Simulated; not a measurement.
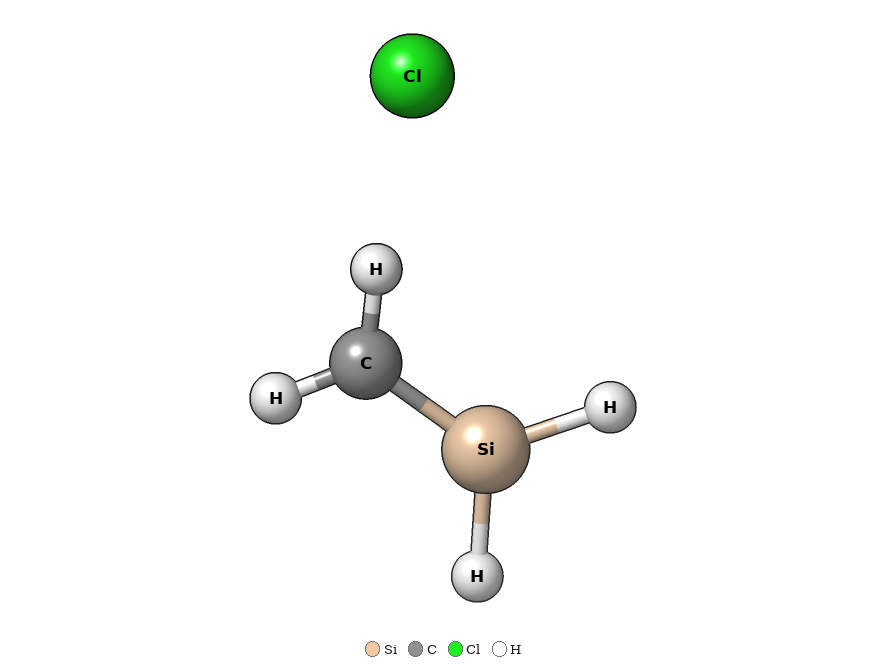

Charge −1, singlet. The geometry was computed by an optimisation with PBE-D4/def2-SVPD. No frequency run is at hand to confirm it as a minimum. Method: RKS PBE-D4/def2-SVPD.

What does the calculation give?

The species is CH₄ClSi⁻.
- dispersion correction: −12.9 kJ/mol

A run of the calculation behind this (7 atoms in its input) needed 31 s of wall time on 2 threads of Arm Neoverse V1. The host was shared, so the time is rough. The program was a development build.
